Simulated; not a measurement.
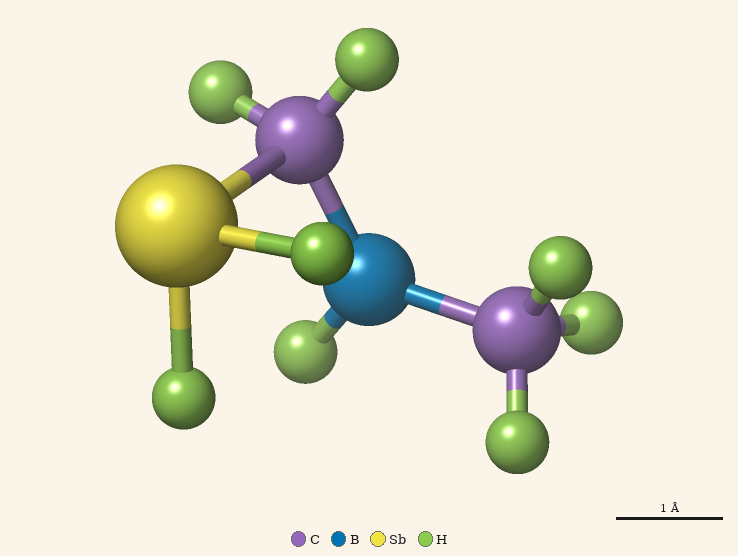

Every bond is drawn as one stick, whatever its order.

Describe the molecule.

The molecule is C₂H₈BSb. SMILES: `CB[CH2][SbH2]`. Among its groups: B–H bond. This geometry has C1 symmetry. Coordination: 2 C tetrahedral; 1 B trigonal planar; 1 Sb trigonal pyramidal.

More results for the same structure follow; atom numbers are the same in all pictures, views and colours differ. Computed geometry: PBE0-D4/def2-TZVP optimisation. No frequency run is at hand to confirm it as a minimum.

### Geometry

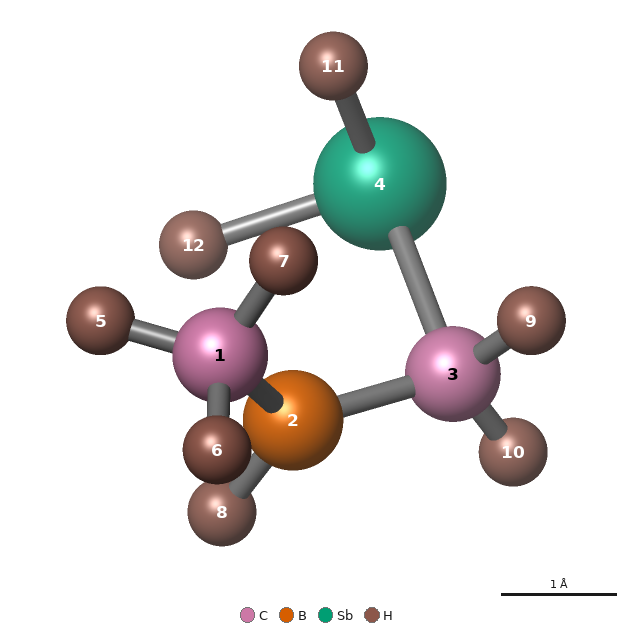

Atoms carry their numbers in the input. No frequency run is at hand to confirm it as a minimum.

List the bonds and their lengths.

| bond | length (Å) |
| --- | --- |
| C1–B2 | 1.566 |
| C1–H5 | 1.094 |
| C1–H6 | 1.099 |
| C1–H7 | 1.093 |
| B2–C3 | 1.535 |
| B2–H8 | 1.204 |
| C3–Sb4 | 2.198 |
| C3–H9 | 1.091 |
| C3–H10 | 1.089 |
| Sb4–H11 | 1.709 |
| Sb4–H12 | 1.714 |

### Levels of theory compared

No frequency run is at hand to confirm it as a minimum. Program: an electronic-structure code.

Compare HOMO energy (eV), HOMO–LUMO gap (eV) at these levels: B3LYP-D4/def2-TZVPP; PBE-D4/def2-TZVPP; PBE0-D4/def2-TZVPP; r2SCAN-D4/def2-TZVPP; ωB97M-V/def2-TZVPP; ωB97X-V/def2-TZVPP.

| level | HOMO energy (eV) | HOMO–LUMO gap (eV) |
| --- | --- | --- |
| B3LYP-D4/def2-TZVPP | −7.10 | 6.16 |
| PBE-D4/def2-TZVPP | −6.30 | 4.76 |
| PBE0-D4/def2-TZVPP | −7.27 | 6.55 |
| r2SCAN-D4/def2-TZVPP | −6.51 | 5.26 |
| ωB97M-V/def2-TZVPP | −9.31 | 10.26 |
| ωB97X-V/def2-TZVPP | −9.39 | 10.58 |

### Charges

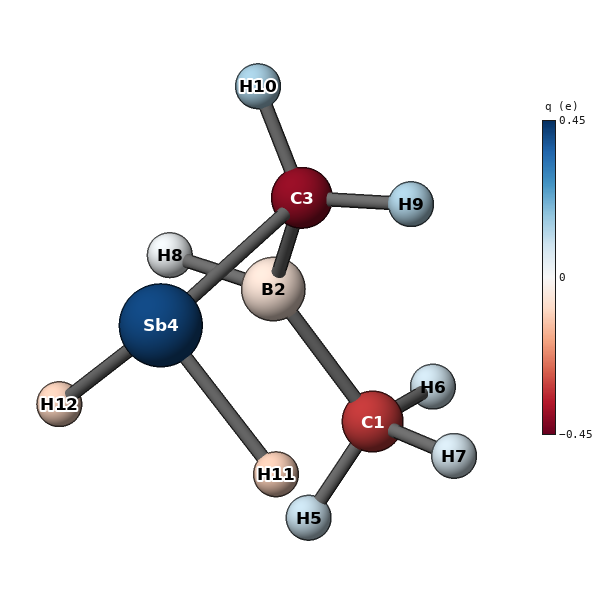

Atoms are coloured by their Mulliken charges. No frequency run is at hand to confirm it as a minimum. Level of theory: RKS B3LYP-D4/def2-TZVPP, core potentials on Sb.

Question: Which atom carries the highest charge (most positive or least negative)?

Answer: Sb4 (0.40 e).

Question: And the lowest?

Answer: C3 (−0.39 e).

List the Mulliken charges.

```tsv
atom	value (e)
C1	−0.31
B2	−0.06
C3	−0.39
Sb4	0.40
H5	0.10
H6	0.09
H7	0.08
H8	0.02
H9	0.14
H10	0.15
H11	−0.11
H12	−0.10
```

### Dipole moment

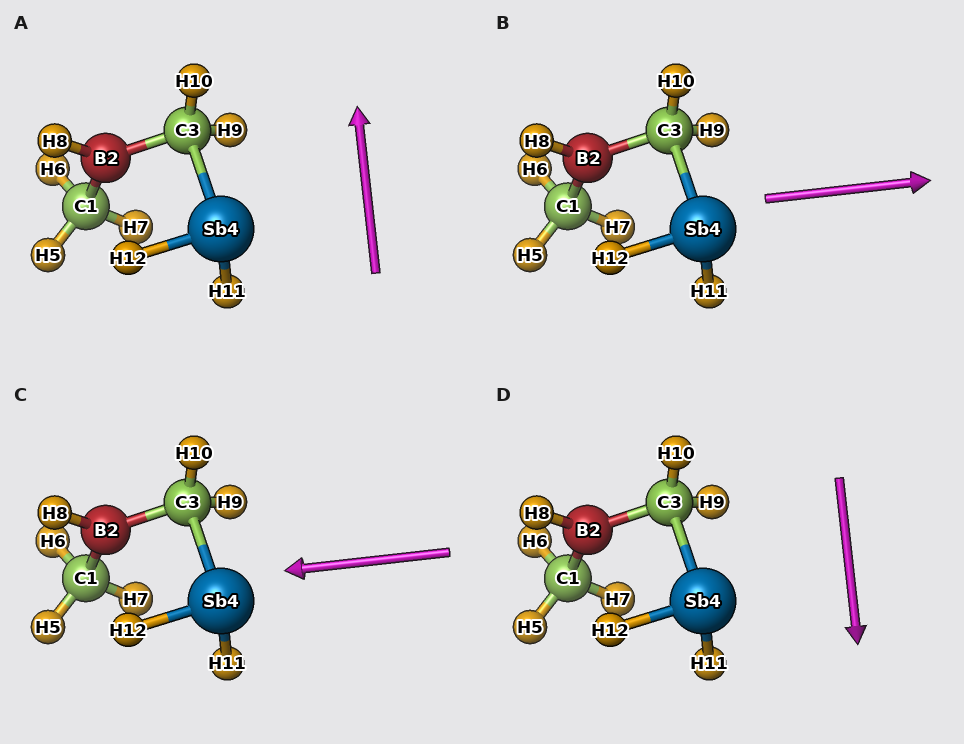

The same molecule four times, each with an arrow. No frequency run is at hand to confirm it as a minimum. Level of theory: RKS B3LYP-D4/def2-TZVPP, core potentials on Sb.

Question: Which arrow points along the dipole moment, from the negative to the positive end?

Answer: B. The dipole moment is 1.10 D; it points from the side of H5, H6 to the side of Sb4, H9 (the outermost atoms at the two ends).

Mulliken values depend strongly on the basis set and can even reverse the polarity of a bond.

Wall times with 12 atoms in the input: PBE-D4/def2-TZVPP single point, 1.9 s; PBE0-D4/def2-TZVPP single point, 2.3 s; r2SCAN-D4/def2-TZVPP single point, 3 s; B3LYP-D4/def2-TZVPP single point, 3.6 s; wB97X-V/def2-TZVPP single point, 6.5 s; wB97M-V/def2-TZVPP single point, 7.5 s; PBE0-D4/def2-TZVP relaxation, 46 s. They ran on 4 threads of Intel Xeon Platinum 8488C. Launch command: `dft run in.yaml --threads 4 --pin off --events-out ev --progress --plain --max-ram 10444MiB`. Each time covers all that its run computed. The hosts were shared, so the times are rough. The program was a development build.
